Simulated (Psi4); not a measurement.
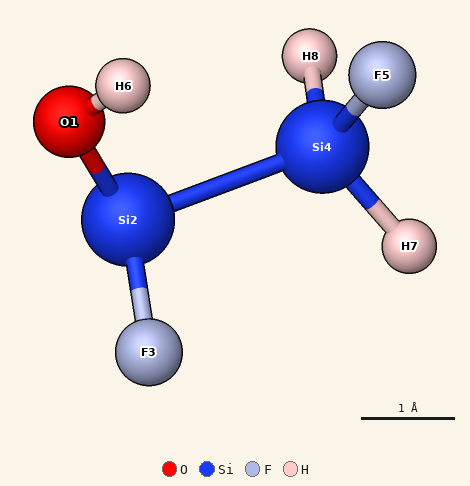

*The input geometry (ball-and-stick view, seen at a tilt; atoms are numbered from 1 in the order of the input).*

Bond lengths as drawn: F–Si 1.60 to 1.61 Å, H–O 0.96 Å, H–Si 1.48 to 1.49 Å, O–Si 1.63 Å and Si–Si 2.36 Å.

**Single-point calculation, with input and output: Si2H3OF2**

- system: Si2H3OF2, multiplicity 2
- method: r2SCAN/def2-SVP, UKS, dispersion D4 (Psi4 1.11)

### The input (job.in)
```
memory 1600 mb

molecule {
  0 2
  O      0.844300     1.766700    -0.485000
  Si     0.969400     0.137800    -0.453100
  F      0.986700    -0.459700    -1.938500
  Si    -0.894000    -0.772400     0.668300
  F     -2.133900     0.202600     0.333800
  H     -0.014200     2.154900    -0.665100
  H     -1.253000    -2.143900     0.226600
  H     -0.701500    -0.768300     2.142300
  units angstrom
  symmetry c1
}

set {
  reference uks
}

energy('r2scan-d4/def2-SVP')
```

Command:
```bash
psi4 -n 1 job.in job.out
```

### What the program printed
```
Psi4 1.11 release

   => Loading Basis Set <=

    Name: DEF2-SVP
    Role: ORBITAL
    Keyword: BASIS

   => R2SCAN-D4(BJ,EEQ)ATM: Empirical Dispersion <=

        a1 =       0.515592
        a2 =       5.773429
       alp =      16.000000
        s6 =       1.000000
        s8 =       0.601875
        s9 =       1.000000
        ga =       3.000000
        gc =       2.000000
        wf =       6.000000

         ---------------------------------------------------------
                                   SCF
                              UKS Reference
                        1 Threads,   1525 MiB Core
         ---------------------------------------------------------

  ==> Geometry <==

    Molecular point group: c1
    Full point group: C1

    Geometry (in Angstrom), charge = 0, multiplicity = 2:

       Center              X                  Y                   Z               Mass
    ------------   -----------------  -----------------  -----------------  -----------------
         O            0.916577377206     1.723711741112    -0.214956970466    15.994914619570
         SI           1.041677377206     0.094811741112    -0.183056970466    27.976926534650
         F            1.058977377206    -0.502688258888    -1.668456970466    18.998403162730
         SI          -0.821722622794    -0.815388258888     0.938343029534    27.976926534650
         F           -2.061622622794     0.159611741112     0.603843029534    18.998403162730
         H            0.058077377206     2.111911741112    -0.395056970466     1.007825032230
         H           -1.180722622794    -2.186888258888     0.496643029534     1.007825032230
         H           -0.629222622794    -0.811288258888     2.412343029534     1.007825032230

  Running in c1 symmetry.

  Rotational constants: A =      0.15912  B =      0.06334  C =      0.05454 [cm^-1]
  Rotational constants: A =   4770.16602  B =   1898.83091  C =   1635.19084 [MHz]
  Nuclear repulsion =  295.297559038009013

  Charge       = 0
  Multiplicity = 2
  Electrons    = 57
  Nalpha       = 29
  Nbeta        = 28

  ==> Algorithm <==

  SCF Algorithm Type is DF.
  DIIS enabled.
  MOM disabled.
  Fractional occupation disabled.
  Guess Type is SAD.
  Energy threshold   = 1.00e-06
  Density threshold  = 1.00e-06
  Integral threshold = 1.00e-12

  ==> Primary Basis <==

  Basis Set: DEF2-SVP
    Blend: DEF2-SVP
    Number of shells: 43
    Number of basis functions: 93
    Number of Cartesian functions: 98
    Spherical Harmonics?: true
    Max angular momentum: 2

  ==> DFT Potential <==

   => LibXC <=

    Version 7.1.2

   => Composite Functional: R2SCAN-D4BJEEQATM <=

    r2SCAN Meta-GGA XC Functional  (0.1021/acs.jpclett.0c02405)

    Deriv               =              1
    GGA                 =           TRUE
    Meta                =           TRUE

    Exchange Hybrid     =          FALSE
    MP2 Hybrid          =          FALSE

   => Exchange Functionals <=

    1.0000   XC_MGGA_X_R2SCAN

   => Correlation Functionals <=

    1.0000   XC_MGGA_C_R2SCAN

   => LibXC Density Thresholds  <==

    XC_MGGA_C_R2SCAN:  1.00E-15
    XC_MGGA_X_R2SCAN:  1.00E-11

   => Molecular Quadrature <=

    Radial Scheme          =       TREUTLER
    Pruning Scheme         =           NONE
    Nuclear Scheme         =       TREUTLER

    Blocking Scheme        =         OCTREE
    BS radius alpha        =              1
    Pruning alpha          =              1
    Radial Points          =             75
    Spherical Points       =            302
    Total Points           =         172526
    Total Blocks           =           1342
    Max Points             =            256
    Max Functions          =             90
    Weights Tolerance      =       1.00E-15

   => Loading Basis Set <=

    Name: (DEF2-SVP AUX)
    Role: JKFIT
    Keyword: DF_BASIS_SCF

  ==> Integral Setup <==

  DFHelper Memory: AOs need 0.037 GiB; user supplied 0.322 GiB.
  SCF_SUBTYPE=INCORE selected. In-core MEM_DF algorithm will be used.
  Using in-core AOs.

  ==> MemDFJK: Density-Fitted J/K Matrices <==

    J tasked:                   Yes
    K tasked:                    No
    wK tasked:                   No
    Memory [MiB]:               329
    Algorithm:                 Core
    Schwarz Cutoff:           1E-12
    Mask sparsity (%):       5.6654
    Fitting Condition:        1E-10

   => Auxiliary Basis Set <=

  Basis Set: (DEF2-SVP AUX)
    Blend: DEF2-UNIVERSAL-JKFIT
    Number of shells: 169
    Number of basis functions: 541
    Number of Cartesian functions: 649
    Spherical Harmonics?: true
    Max angular momentum: 4

  Cached 100.0% of DFT collocation blocks in 0.796 [GiB].

  Minimum eigenvalue in the overlap matrix is 9.5170034279E-03.
  Reciprocal condition number of the overlap matrix is 2.2569695435E-03.
    Using symmetric orthogonalization.

  ==> Pre-Iterations <==

  SCF Guess: Superposition of Atomic Densities via on-the-fly atomic UHF (no occupation information).

   -------------------------
    Irrep   Nso     Nmo
   -------------------------
     A         93      93
   -------------------------
    Total      93      93
   -------------------------

  ==> Iterations <==

                           Total Energy        Delta E     RMS |[F,P]|

   @DF-UKS iter SAD:  -854.67978612250101   -8.54680e+02   0.00000e+00
   @DF-UKS iter   1:  -854.99796295654858   -3.18177e-01   8.49534e-03 DIIS/ADIIS
   @DF-UKS iter   2:  -854.24939265658577    7.48570e-01   1.65661e-02 DIIS/ADIIS
   @DF-UKS iter   3:  -855.20716580063993   -9.57773e-01   1.97202e-03 DIIS/ADIIS
   @DF-UKS iter   4:  -855.22012353929301   -1.29577e-02   1.19547e-03 DIIS/ADIIS
   @DF-UKS iter   5:  -855.22406380051461   -3.94026e-03   3.33573e-04 DIIS/ADIIS
   @DF-UKS iter   6:  -855.22449797731542   -4.34177e-04   4.53799e-05 DIIS
   @DF-UKS iter   7:  -855.22450875595371   -1.07786e-05   1.34739e-05 DIIS
   @DF-UKS iter   8:  -855.22450975148990   -9.95536e-07   6.65520e-06 DIIS
   @DF-UKS iter   9:  -855.22450990095911   -1.49469e-07   3.04516e-06 DIIS
   @DF-UKS iter  10:  -855.22450993079906   -2.98400e-08   5.43449e-07 DIIS
  Energy and wave function converged.

  ==> Post-Iterations <==

   Electrons on quadrature grid:
      Nalpha   =   29.0000153287 ; deviation = 1.533e-05
      Nbeta    =   28.0000124807 ; deviation = 1.248e-05
      Ntotal   =   57.0000278094 ; deviation = 2.781e-05

   @Spin Contamination Metric:   4.708611225E-03
   @S^2 Expected:                7.500000000E-01
   @S^2 Observed:                7.547086112E-01
   @S   Expected:                5.000000000E-01
   @S   Observed:                5.000000000E-01

    Orbital Energies [Eh]
    ---------------------

    Alpha Occupied:

       1A    -65.877284     2A    -65.862929     3A    -24.490345
       4A    -24.490263     5A    -18.983636     6A     -5.263310
       7A     -5.252580     8A     -3.610262     9A     -3.609004
      10A     -3.606772    11A     -3.599966    12A     -3.596243
      13A     -3.595461    14A     -1.130622    15A     -1.128987
      16A     -0.975959    17A     -0.554385    18A     -0.524416
      19A     -0.471808    20A     -0.425898    21A     -0.421593
      22A     -0.412390    23A     -0.405901    24A     -0.393567
      25A     -0.362805    26A     -0.328146    27A     -0.319387
      28A     -0.296231    29A     -0.194683

    Alpha Virtual:

      30A     -0.047608    31A     -0.017439    32A      0.044815
      33A      0.067844    34A      0.070491    35A      0.108490
      36A      0.116047    37A      0.187726    38A      0.247814
      39A      0.299950    40A      0.307298    41A      0.356435
      42A      0.385361    43A      0.410349    44A      0.430510
      45A      0.440600    46A      0.473347    47A      0.504801
      48A      0.534606    49A      0.541021    50A      0.569841
      51A      0.601267    52A      0.653125    53A      0.660322
      54A      0.816134    55A      0.836003    56A      0.872061
      57A      0.929369    58A      0.980281    59A      1.021756
      60A      1.121628    61A      1.186557    62A      1.220442
      63A      1.239105    64A      1.250477    65A      1.257277
      66A      1.293914    67A      1.338062    68A      1.467127
      69A      1.483021    70A      1.524312    71A      1.586304
      72A      1.658998    73A      1.675135    74A      1.723757
      75A      1.780502    76A      2.050521    77A      2.198347
      78A      2.243166    79A      2.672470    80A      2.853327
      81A      2.947209    82A      3.039369    83A      3.053245
      84A      3.058715    85A      3.060901    86A      3.132186
      87A      3.132816    88A      3.143713    89A      3.149038
      90A      3.178252    91A      3.531310    92A      3.542827
      93A      3.723677

    Beta Occupied:

       1A    -65.874215     2A    -65.862161     3A    -24.488982
       4A    -24.487337     5A    -18.982444     6A     -5.260566
       7A     -5.251863     8A     -3.606709     9A     -3.604089
      10A     -3.602447    11A     -3.599314    12A     -3.594768
      13A     -3.594427    14A     -1.127016    15A     -1.125723
      16A     -0.974225    17A     -0.544132    18A     -0.519088
      19A     -0.466911    20A     -0.422687    21A     -0.415655
      22A     -0.410729    23A     -0.398864    24A     -0.389378
      25A     -0.358693    26A     -0.325601    27A     -0.317698
      28A     -0.282538

    Beta Virtual:

      29A     -0.109785    30A     -0.035875    31A     -0.002360
      32A      0.060347    33A      0.070072    34A      0.085182
      35A      0.130717    36A      0.135243    37A      0.205455
      38A      0.262860    39A      0.315612    40A      0.326336
      41A      0.381705    42A      0.395144    43A      0.429842
      44A      0.442701    45A      0.460320    46A      0.481901
      47A      0.518232    48A      0.544453    49A      0.551184
      50A      0.601782    51A      0.613640    52A      0.673740
      53A      0.685876    54A      0.822051    55A      0.844065
      56A      0.876506    57A      0.940761    58A      0.984472
      59A      1.026914    60A      1.128250    61A      1.193924
      62A      1.222210    63A      1.242664    64A      1.253166
      65A      1.260723    66A      1.299352    67A      1.344599
      68A      1.471354    69A      1.488753    70A      1.526585
      71A      1.587333    72A      1.668185    73A      1.677245
      74A      1.731443    75A      1.782313    76A      2.051353
      77A      2.199038    78A      2.254848    79A      2.675419
      80A      2.858754    81A      2.953246    82A      3.046161
      83A      3.057533    84A      3.062976    85A      3.065122
      86A      3.136953    87A      3.142745    88A      3.147116
      89A      3.155947    90A      3.183888    91A      3.535279
      92A      3.551716    93A      3.735646

    Final Occupation by Irrep:
              A
    DOCC [    28 ]
    SOCC [     1 ]
    NA   [    29 ]
    NB   [    28 ]

  @DF-UKS Final Energy:  -855.22450993079906

   => Energetics <=

    Nuclear Repulsion Energy =            295.2975590380090125
    One-Electron Energy =               -1774.5870020278330230
    Two-Electron Energy =                 696.5166643400693829
    DFT Exchange-Correlation Energy =     -72.4501986286684314
    Empirical Dispersion Energy =          -0.0015326523760193
    VV10 Nonlocal Energy =                  0.0000000000000000
    Total Energy =                       -855.2245099307990586

  UHF NO Occupations:
  HONO-2 :   27  A 1.9998826
  HONO-1 :   28  A 1.9979979
  HONO-0 :   29  A 1.0000000
  LUNO+0 :   30  A 0.0020021
  LUNO+1 :   31  A 0.0001174
  LUNO+2 :   32  A 0.0000893
  LUNO+3 :   33  A 0.0000576

Computation Completed

Properties will be evaluated at   0.000000,   0.000000,   0.000000 [a0]

Properties computed using the SCF density matrix

 Multipole Moments:

 ------------------------------------------------------------------------------------
     Multipole            Electronic (a.u.)      Nuclear  (a.u.)        Total (a.u.)
 ------------------------------------------------------------------------------------

 L = 1.  Multiply by 2.5417464519 to convert [e a0] to [Debye]
 Dipole X            :          0.5287487           -0.6872735           -0.1585249
 Dipole Y            :          0.4889975           -0.5146305           -0.0256331
 Dipole Z            :         -3.0425223            3.3764732            0.3339509
 Magnitude           :                                                    0.3705542

 ------------------------------------------------------------------------------------

	total time  =         21 seconds =       0.35 minutes

    Psi4 run time: 0:00:20.95
```

### Results in brief

```tsv
quantity	value
outcome	converged
total energy	−855.224510 hartree
dispersion energy	−0.001533 hartree
basis functions	93
⟨S²⟩	0.755
dipole moment	0.94 D
hardware	1 thread of Intel Xeon @ 2.50GHz (Skylake/Cascade Lake), 160 GiB of memory available, shared host
wall time	23 s
peak memory	1.1 GiB
```
